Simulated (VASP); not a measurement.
MoTe$_{2}$: geometry relaxation (part 1 of 6)

The run: geometry relaxation of MoTe$_{2}$ (12 atoms in the cell). Method and program: Kohn-Sham DFT of a periodic cell, LDA, VASP PAW LDA potentials, recommended, no spin polarisation (VASP 6.6.1).

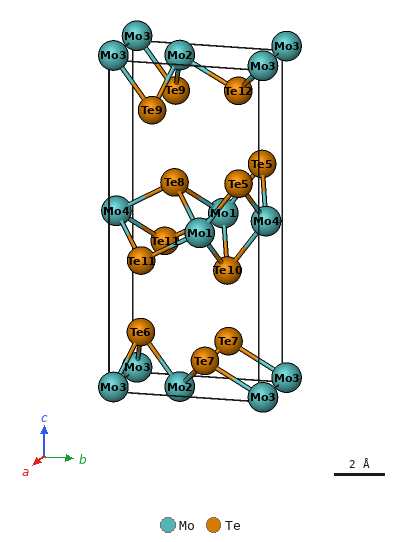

Figure 1. The starting structure (ball-and-stick view of the cell of the calculation, seen slightly off an axis; atoms are numbered from 1 in the order of the input).

INCAR:
```
SYSTEM = Te2Mo
ALGO = Normal ; EDIFF = 1E-6
EDIFFG = -0.01 ; ENCUT = 600
IBRION = 2 ; ISIF = 3
ISMEAR = 0 ; KPAR = 4
LASPH = .True. ; LCHARG = .False.
LREAL = .False. ; LWAVE = .False.
NELM = 80 ; NSW = 90
PREC = Accurate ; SIGMA = 0.03
```

KPOINTS:
```
k-points
0
Gamma
  8 4 2
  0 0 0
```

POSCAR:
```
Te2Mo
1.0
    3.4646400000      0.0000000000      0.0000000000
    0.0000000000      6.3071600000      0.0000000000
    0.0000000000      0.0000000000     13.8431000000
Mo Te
4 8
Direct
    0.0000000000      0.6061000000      0.4972440000
    0.5000000000      0.3939000000      0.9972440000
    0.0000000000      0.0293000000      0.0142420000
    0.5000000000      0.9707000000      0.5142420000
    0.0000000000      0.8659000000      0.6535460000
    0.5000000000      0.1341000000      0.1535460000
    0.0000000000      0.6411000000      0.1120200000
    0.5000000000      0.3589000000      0.6120200000
    0.0000000000      0.2877000000      0.8572590000
    0.5000000000      0.7123000000      0.3572590000
    0.0000000000      0.2147000000      0.4015100000
    0.5000000000      0.7853000000      0.9015100000
```

Run on 4 threads of Intel Xeon @ 2.50GHz (Skylake/Cascade Lake), 176 GiB of memory available, shared host.

Run as:
```bash
cat potpaw_LDA.64/Mo_sv/POTCAR potpaw_LDA.64/Te/POTCAR > POTCAR
mpirun -np 4 vasp_std > vasp.out
```

OSZICAR:
```
N       E                     dE             d eps       ncg     rms          rms(c)
DAV:   1     0.987113396532E+03    0.98711E+03   -0.55317E+04  4120   0.168E+03
DAV:   2    -0.133958105792E+02   -0.10005E+04   -0.97851E+03  4386   0.397E+02
DAV:   3    -0.823558381237E+02   -0.68960E+02   -0.67073E+02  4556   0.869E+01
DAV:   4    -0.849041209014E+02   -0.25483E+01   -0.25197E+01  4528   0.153E+01
DAV:   5    -0.849994658860E+02   -0.95345E-01   -0.95178E-01  5036   0.296E+00    0.318E+01
DAV:   6    -0.830309609304E+02    0.19685E+01   -0.11237E+01  4702   0.140E+01    0.116E+01
DAV:   7    -0.830397779203E+02   -0.88170E-02   -0.10849E+01  4550   0.109E+01    0.839E+00
DAV:   8    -0.821859738324E+02    0.85380E+00   -0.34458E+00  4564   0.696E+00    0.477E+00
DAV:   9    -0.821981033512E+02   -0.12130E-01   -0.52524E-01  4790   0.264E+00    0.255E+00
DAV:  10    -0.821941266294E+02    0.39767E-02   -0.17672E-01  4826   0.231E+00    0.158E+00
DAV:  11    -0.821781636357E+02    0.15963E-01   -0.11804E-01  4894   0.181E+00    0.103E+00
DAV:  12    -0.821761862768E+02    0.19774E-02   -0.93072E-03  4636   0.477E-01    0.715E-01
DAV:  13    -0.821760481386E+02    0.13814E-03   -0.10139E-03  4586   0.135E-01    0.472E-01
DAV:  14    -0.821757179558E+02    0.33018E-03   -0.91624E-04  4278   0.133E-01    0.246E-01
DAV:  15    -0.821756984226E+02    0.19533E-04   -0.10055E-04  4826   0.291E-02    0.177E-01
DAV:  16    -0.821756883095E+02    0.10113E-04   -0.14073E-05  3840   0.136E-02    0.127E-01
DAV:  17    -0.821756802779E+02    0.80315E-05   -0.10052E-05  4038   0.974E-03    0.898E-02
DAV:  18    -0.821756744918E+02    0.57861E-05   -0.12807E-05  4092   0.131E-02    0.267E-02
DAV:  19    -0.821756736764E+02    0.81545E-06   -0.11532E-06  2274   0.421E-03
   1 F= -.82175674E+02 E0= -.82174687E+02  d E =-.821757E+02
       N       E                     dE             d eps       ncg     rms          rms(c)
DAV:   1    -0.861086925095E+02   -0.39330E+01   -0.10891E+02  3804   0.609E+01    0.242E+01
DAV:   2    -0.832638143478E+02    0.28449E+01   -0.27192E+01  4144   0.242E+01    0.820E+00
DAV:   3    -0.823185016001E+02    0.94531E+00   -0.80300E+00  4066   0.975E+00    0.661E+00
DAV:   4    -0.821321855345E+02    0.18632E+00   -0.81207E-01  3900   0.367E+00    0.205E+00
DAV:   5    -0.821017770211E+02    0.30409E-01   -0.34084E-01  4528   0.242E+00    0.223E+00
DAV:   6    -0.820933944812E+02    0.83825E-02   -0.12088E-01  4454   0.132E+00    0.785E-01
DAV:   7    -0.820901137784E+02    0.32807E-02   -0.29675E-02  4652   0.990E-01    0.352E-01
DAV:   8    -0.820888199656E+02    0.12938E-02   -0.92036E-03  4680   0.471E-01    0.272E-01
DAV:   9    -0.820888696108E+02   -0.49645E-04   -0.80186E-04  4556   0.119E-01    0.123E-01
DAV:  10    -0.820887974376E+02    0.72173E-04   -0.21024E-04  4584   0.672E-02    0.274E-02
DAV:  11    -0.820887911452E+02    0.62924E-05   -0.57861E-05  4616   0.258E-02    0.225E-02
DAV:  12    -0.820887914713E+02   -0.32606E-06   -0.32408E-06  3282   0.694E-03
   2 F= -.82088791E+02 E0= -.82087712E+02  d E =0.868822E-01
       N       E                     dE             d eps       ncg     rms          rms(c)
DAV:   1    -0.837592912324E+02   -0.16705E+01   -0.38425E+01  3792   0.366E+01    0.116E+01
DAV:   2    -0.830730526682E+02    0.68624E+00   -0.14564E+01  4264   0.174E+01    0.607E+00
DAV:   3    -0.823034954031E+02    0.76956E+00   -0.47763E+00  4178   0.711E+00    0.450E+00
DAV:   4    -0.822874645980E+02    0.16031E-01   -0.28698E-01  4012   0.183E+00    0.140E+00
DAV:   5    -0.822576561129E+02    0.29808E-01   -0.15379E-01  4426   0.182E+00    0.657E-01
DAV:   6    -0.822568052079E+02    0.85090E-03   -0.16274E-02  4818   0.648E-01    0.396E-01
DAV:   7    -0.822563584796E+02    0.44673E-03   -0.10033E-02  4800   0.613E-01    0.236E-01
DAV:   8    -0.822559913321E+02    0.36715E-03   -0.24819E-03  4652   0.289E-01    0.109E-01
DAV:   9    -0.822560061293E+02   -0.14797E-04   -0.24908E-04  4428   0.639E-02    0.604E-02
DAV:  10    -0.822560028880E+02    0.32413E-05   -0.39358E-05  4310   0.323E-02    0.213E-02
DAV:  11    -0.822559993130E+02    0.35750E-05   -0.17241E-05  4676   0.192E-02    0.138E-02
DAV:  12    -0.822559993437E+02   -0.30705E-07   -0.11830E-06  2300   0.400E-03
   3 F= -.82255999E+02 E0= -.82254514E+02  d E =-.803257E-01
       N       E                     dE             d eps       ncg     rms          rms(c)
DAV:   1    -0.822416891940E+02    0.14310E-01   -0.79084E+00  3720   0.175E+01    0.101E+00
DAV:   2    -0.822812019811E+02   -0.39513E-01   -0.46614E-01  4142   0.325E+00    0.377E-01
DAV:   3    -0.822803542377E+02    0.84774E-03   -0.10943E-02  4744   0.487E-01    0.280E-01
DAV:   4    -0.822800256411E+02    0.32860E-03   -0.17644E-03  4690   0.229E-01    0.182E-01
DAV:   5    -0.822799618280E+02    0.63813E-04   -0.10967E-03  4742   0.209E-01    0.124E-01
DAV:   6    -0.822798548154E+02    0.10701E-03   -0.82017E-04  4840   0.179E-01    0.676E-02
DAV:   7    -0.822798336313E+02    0.21184E-04   -0.15340E-04  4728   0.727E-02    0.310E-02
DAV:   8    -0.822798351492E+02   -0.15179E-05   -0.17348E-05  4614   0.183E-02    0.295E-02
DAV:   9    -0.822798338496E+02    0.12996E-05   -0.56959E-06  3444   0.129E-02    0.893E-03
DAV:  10    -0.822798336604E+02    0.18926E-06   -0.14066E-06  2262   0.742E-03
   4 F= -.82279834E+02 E0= -.82278760E+02  d E =-.238343E-01
       N       E                     dE             d eps       ncg     rms          rms(c)
DAV:   1    -0.822782044580E+02    0.16294E-02   -0.59415E-01  3720   0.481E+00    0.274E-01
DAV:   2    -0.822811187902E+02   -0.29143E-02   -0.35039E-02  4164   0.891E-01    0.111E-01
DAV:   3    -0.822810479966E+02    0.70794E-04   -0.87795E-04  4696   0.144E-01    0.743E-02
DAV:   4    -0.822810224298E+02    0.25567E-04   -0.15334E-04  4734   0.719E-02    0.504E-02
DAV:   5    -0.822810182178E+02    0.42120E-05   -0.99563E-05  4754   0.645E-02    0.356E-02
DAV:   6    -0.822810081333E+02    0.10084E-04   -0.64404E-05  4852   0.506E-02    0.176E-02
DAV:   7    -0.822810070102E+02    0.11231E-05   -0.10016E-05  4276   0.178E-02    0.883E-03
DAV:   8    -0.822810070955E+02   -0.85300E-07   -0.10015E-06  2268   0.482E-03
   5 F= -.82281007E+02 E0= -.82279949E+02  d E =-.250078E-01
       N       E                     dE             d eps       ncg     rms          rms(c)
DAV:   1    -0.823280890843E+02   -0.47082E-01   -0.19059E+00  3720   0.701E+00    0.126E+00
DAV:   2    -0.823028188338E+02    0.25270E-01   -0.14550E-01  4158   0.173E+00    0.863E-01
DAV:   3    -0.822954269270E+02    0.73919E-02   -0.26192E-02  4410   0.650E-01    0.353E-01
DAV:   4    -0.822927676319E+02    0.26593E-02   -0.84587E-03  4472   0.401E-01    0.181E-01
DAV:   5    -0.822927482823E+02    0.19350E-04   -0.18947E-03  4720   0.222E-01    0.149E-01
DAV:   6    -0.822926943153E+02    0.53967E-04   -0.73889E-04  4798   0.171E-01    0.902E-02
DAV:   7    -0.822926489542E+02    0.45361E-04   -0.29479E-04  4818   0.106E-01    0.488E-02
DAV:   8    -0.822926423700E+02    0.65842E-05   -0.41286E-05  4414   0.322E-02    0.341E-02
DAV:   9    -0.822926425037E+02   -0.13366E-06   -0.39941E-06  3394   0.803E-03
   6 F= -.82292643E+02 E0= -.82291426E+02  d E =-.116354E-01
       N       E                     dE             d eps       ncg     rms          rms(c)
DAV:   1    -0.823170203803E+02   -0.24378E-01   -0.11556E+00  3720   0.546E+00    0.978E-01
DAV:   2    -0.823016062930E+02    0.15414E-01   -0.90914E-02  4140   0.137E+00    0.683E-01
DAV:   3    -0.822970574138E+02    0.45489E-02   -0.16419E-02  4422   0.518E-01    0.275E-01
DAV:   4    -0.822954689966E+02    0.15884E-02   -0.53284E-03  4472   0.328E-01    0.149E-01
DAV:   5    -0.822954382176E+02    0.30779E-04   -0.13759E-03  4744   0.206E-01    0.121E-01
DAV:   6    -0.822954019972E+02    0.36220E-04   -0.53188E-04  4804   0.148E-01    0.768E-02
DAV:   7    -0.822953681308E+02    0.33866E-04   -0.18045E-04  4814   0.799E-02    0.379E-02
DAV:   8    -0.822953654140E+02    0.27168E-05   -0.22651E-05  4160   0.205E-02    0.276E-02
DAV:   9    -0.822953654410E+02   -0.27005E-07   -0.18908E-06  2556   0.619E-03
   7 F= -.82295365E+02 E0= -.82294180E+02  d E =-.143583E-01
       N       E                     dE             d eps       ncg     rms          rms(c)
DAV:   1    -0.823339420444E+02   -0.38577E-01   -0.15861E+00  3720   0.707E+00    0.147E+00
DAV:   2    -0.823157381052E+02    0.18204E-01   -0.29607E-01  4176   0.240E+00    0.114E+00
DAV:   3    -0.823028570452E+02    0.12881E-01   -0.55010E-02  4154   0.841E-01    0.332E-01
DAV:   4    -0.823018751060E+02    0.98194E-03   -0.75036E-03  4510   0.285E-01    0.175E-01
DAV:   5    -0.823014171711E+02    0.45793E-03   -0.26012E-03  4554   0.234E-01    0.199E-01
DAV:   6    -0.823014234878E+02   -0.63167E-05   -0.53833E-04  4696   0.137E-01    0.102E-01
DAV:   7    -0.823013789145E+02    0.44573E-04   -0.42152E-04  4762   0.133E-01    0.676E-02
DAV:   8    -0.823013706433E+02    0.82712E-05   -0.65169E-05  4528   0.452E-02    0.341E-02
DAV:   9    -0.823013709100E+02   -0.26664E-06   -0.55006E-06  3840   0.920E-03
   8 F= -.82301371E+02 E0= -.82300280E+02  d E =-.600547E-02
       N       E                     dE             d eps       ncg     rms          rms(c)
DAV:   1    -0.823438042757E+02   -0.42434E-01   -0.19816E+00  3720   0.792E+00    0.165E+00
DAV:   2    -0.823204483321E+02    0.23356E-01   -0.36315E-01  4176   0.267E+00    0.127E+00
DAV:   3    -0.823049600164E+02    0.15488E-01   -0.65584E-02  4142   0.926E-01    0.366E-01
DAV:   4    -0.823036805286E+02    0.12795E-02   -0.91840E-03  4516   0.318E-01    0.194E-01
DAV:   5    -0.823031301892E+02    0.55034E-03   -0.31752E-03  4570   0.261E-01    0.223E-01
DAV:   6    -0.823031440270E+02   -0.13838E-04   -0.73241E-04  4712   0.162E-01    0.118E-01
DAV:   7    -0.823030765086E+02    0.67518E-04   -0.54808E-04  4746   0.150E-01    0.743E-02
DAV:   8    -0.823030689301E+02    0.75785E-05   -0.74596E-05  4480   0.462E-02    0.385E-02
DAV:   9    -0.823030691696E+02   -0.23954E-06   -0.65136E-06  3986   0.101E-02
   9 F= -.82303069E+02 E0= -.82302213E+02  d E =-.770373E-02
       N       E                     dE             d eps       ncg     rms          rms(c)
DAV:   1    -0.823077699828E+02   -0.47011E-02   -0.15733E-01  3720   0.189E+00    0.428E-01
DAV:   2    -0.823061728649E+02    0.15971E-02   -0.12546E-02  4138   0.492E-01    0.284E-01
DAV:   3    -0.823056556252E+02    0.51724E-03   -0.16291E-03  4380   0.176E-01    0.905E-02
DAV:   4    -0.823054953796E+02    0.16025E-03   -0.73326E-04  4452   0.126E-01    0.887E-02
DAV:   5    -0.823054924323E+02    0.29473E-05   -0.19335E-04  4730   0.889E-02    0.511E-02
DAV:   6    -0.823054812854E+02    0.11147E-04   -0.64835E-05  4762   0.499E-02    0.272E-02
DAV:   7    -0.823054793955E+02    0.18899E-05   -0.12340E-05  4168   0.178E-02    0.177E-02
DAV:   8    -0.823054794203E+02   -0.24796E-07   -0.13963E-06  2270   0.593E-03
  10 F= -.82305479E+02 E0= -.82304759E+02  d E =-.241025E-02
       N       E                     dE             d eps       ncg     rms          rms(c)
DAV:   1    -0.823293461610E+02   -0.23867E-01   -0.13963E+00  3732   0.565E+00    0.127E+00
DAV:   2    -0.823151144716E+02    0.14232E-01   -0.10804E-01  4086   0.144E+00    0.820E-01
DAV:   3    -0.823106331564E+02    0.44813E-02   -0.13603E-02  4370   0.519E-01    0.267E-01
DAV:   4    -0.823092381937E+02    0.13950E-02   -0.66030E-03  4476   0.385E-01    0.258E-01
DAV:   5    -0.823091807409E+02    0.57453E-04   -0.18156E-03  4762   0.270E-01    0.148E-01
DAV:   6    -0.823090921160E+02    0.88625E-04   -0.51663E-04  4730   0.140E-01    0.793E-02
DAV:   7    -0.823090767889E+02    0.15327E-04   -0.10280E-04  4634   0.496E-02    0.503E-02
DAV:   8    -0.823090770437E+02   -0.25478E-06   -0.14246E-05  4464   0.167E-02    0.305E-02
DAV:   9    -0.823090765082E+02    0.53547E-06   -0.45377E-06  3324   0.847E-03
  11 F= -.82309077E+02 E0= -.82308576E+02  d E =-.600734E-02
       N       E                     dE             d eps       ncg     rms          rms(c)
DAV:   1    -0.823110720750E+02   -0.19950E-02   -0.10390E-01  3720   0.196E+00    0.163E-01
DAV:   2    -0.823113781960E+02   -0.30612E-03   -0.71719E-03  4186   0.411E-01    0.934E-02
DAV:   3    -0.823113040833E+02    0.74113E-04   -0.40731E-04  4394   0.838E-02    0.378E-02
DAV:   4    -0.823112978256E+02    0.62577E-05   -0.41311E-05  4398   0.239E-02    0.261E-02
DAV:   5    -0.823112956155E+02    0.22102E-05   -0.18238E-05  4354   0.211E-02    0.254E-02
DAV:   6    -0.823112946456E+02    0.96990E-06   -0.13237E-05  4288   0.202E-02    0.129E-02
DAV:   7    -0.823112938445E+02    0.80103E-06   -0.98649E-06  3920   0.196E-02
  12 F= -.82311294E+02 E0= -.82310816E+02  d E =-.221734E-02
       N       E                     dE             d eps       ncg     rms          rms(c)
DAV:   1    -0.823125489275E+02   -0.12543E-02   -0.93500E-01  3720   0.587E+00    0.492E-01
DAV:   2    -0.823153309372E+02   -0.27820E-02   -0.64298E-02  4186   0.123E+00    0.268E-01
DAV:   3    -0.823146885804E+02    0.64236E-03   -0.36120E-03  4402   0.247E-01    0.118E-01
DAV:   4    -0.823146350845E+02    0.53496E-04   -0.35302E-04  4356   0.674E-02    0.761E-02
DAV:   5    -0.823146141094E+02    0.20975E-04   -0.16463E-04  4394   0.603E-02    0.735E-02
DAV:   6    -0.823146004069E+02    0.13702E-04   -0.99362E-05  4782   0.475E-02    0.303E-02
DAV:   7    -0.823146000634E+02    0.34353E-06   -0.71600E-05  4764   0.533E-02    0.260E-02
DAV:   8    -0.823145967144E+02    0.33490E-05   -0.16138E-05  4188   0.257E-02    0.156E-02
DAV:   9    -0.823145967224E+02   -0.79763E-08   -0.97541E-07  2382   0.436E-03
  13 F= -.82314597E+02 E0= -.82314144E+02  d E =-.552021E-02
       N       E                     dE             d eps       ncg     rms          rms(c)
DAV:   1    -0.823146086092E+02   -0.11895E-04   -0.24585E-02  3720   0.953E-01    0.788E-02
DAV:   2    -0.823146810632E+02   -0.72454E-04   -0.17015E-03  4194   0.200E-01    0.461E-02
DAV:   3    -0.823146636740E+02    0.17389E-04   -0.95941E-05  4386   0.404E-02    0.177E-02
DAV:   4    -0.823146622287E+02    0.14453E-05   -0.98115E-06  3926   0.113E-02    0.127E-02
DAV:   5    -0.823146617242E+02    0.50452E-06   -0.37826E-06  3110   0.966E-03
  14 F= -.82314662E+02 E0= -.82314210E+02  d E =-.558522E-02
       N       E                     dE             d eps       ncg     rms          rms(c)
DAV:   1    -0.823207593520E+02   -0.60971E-02   -0.17442E-01  3732   0.240E+00    0.604E-01
DAV:   2    -0.823180041695E+02    0.27552E-02   -0.42486E-02  4150   0.926E-01    0.384E-01
DAV:   3    -0.823161652955E+02    0.18389E-02   -0.93959E-03  4082   0.331E-01    0.154E-01
DAV:   4    -0.823160988087E+02    0.66487E-04   -0.88931E-04  4300   0.963E-02    0.592E-02
DAV:   5    -0.823160369092E+02    0.61900E-04   -0.31565E-04  4492   0.820E-02    0.630E-02
DAV:   6    -0.823160365822E+02    0.32693E-06   -0.78830E-05  4740   0.495E-02    0.303E-02
DAV:   7    -0.823160299321E+02    0.66502E-05   -0.63048E-05  4824   0.505E-02    0.166E-02
DAV:   8    -0.823160289434E+02    0.98870E-06   -0.75371E-06  3910   0.159E-02
  15 F= -.82316029E+02 E0= -.82315553E+02  d E =-.136722E-02
       N       E                     dE             d eps       ncg     rms          rms(c)
DAV:   1    -0.823256992750E+02   -0.96693E-02   -0.33239E-01  3732   0.332E+00    0.840E-01
DAV:   2    -0.823204315623E+02    0.52677E-02   -0.81599E-02  4150   0.128E+00    0.531E-01
DAV:   3    -0.823169119450E+02    0.35196E-02   -0.18157E-02  4082   0.459E-01    0.215E-01
DAV:   4    -0.823167845036E+02    0.12744E-03   -0.16871E-03  4302   0.132E-01    0.812E-02
DAV:   5    -0.823166653903E+02    0.11911E-03   -0.60332E-04  4498   0.112E-01    0.862E-02
DAV:   6    -0.823166528755E+02    0.12515E-04   -0.98380E-05  4668   0.423E-02    0.265E-02
DAV:   7    -0.823166551004E+02   -0.22249E-05   -0.66049E-05  4816   0.510E-02    0.245E-02
DAV:   8    -0.823166504932E+02    0.46072E-05   -0.20861E-05  4456   0.297E-02    0.125E-02
DAV:   9    -0.823166505699E+02   -0.76639E-07   -0.11685E-06  2428   0.480E-03
  16 F= -.82316651E+02 E0= -.82316138E+02  d E =-.198885E-02
       N       E                     dE             d eps       ncg     rms          rms(c)
DAV:   1    -0.823177665160E+02   -0.11160E-02   -0.13292E-01  3720   0.212E+00    0.280E-01
DAV:   2    -0.823178331394E+02   -0.66623E-04   -0.73400E-03  3930   0.409E-01    0.140E-01
DAV:   3    -0.823177153166E+02    0.11782E-03   -0.30809E-04  4616   0.803E-02    0.607E-02
DAV:   4    -0.823176713698E+02    0.43947E-04   -0.16194E-04  4638   0.620E-02    0.448E-02
DAV:   5    -0.823176655002E+02    0.58696E-05   -0.88958E-05  4772   0.586E-02    0.170E-02
DAV:   6    -0.823176623126E+02    0.31876E-05   -0.18727E-05  4702   0.277E-02    0.858E-03
DAV:   7    -0.823176620671E+02    0.24553E-06   -0.19818E-06  2590   0.631E-03
  17 F= -.82317662E+02 E0= -.82317120E+02  d E =-.101150E-02
       N       E                     dE             d eps       ncg     rms          rms(c)
DAV:   1    -0.823181608512E+02   -0.49854E-03   -0.21193E-01  3720   0.267E+00    0.354E-01
DAV:   2    -0.823182700198E+02   -0.10917E-03   -0.11683E-02  3938   0.516E-01    0.175E-01
DAV:   3    -0.823180821177E+02    0.18790E-03   -0.49126E-04  4632   0.102E-01    0.768E-02
DAV:   4    -0.823180172165E+02    0.64901E-04   -0.28008E-04  4678   0.855E-02    0.580E-02
DAV:   5    -0.823180032576E+02    0.13959E-04   -0.16186E-04  4810   0.804E-02    0.213E-02
```

Run time: the LDA cell relaxation behind this (12 atoms in its input) took 70 min of wall time on 4 MPI ranks of Intel Xeon Platinum 8259CL (Skylake/Cascade Lake). The machine was shared with other jobs.
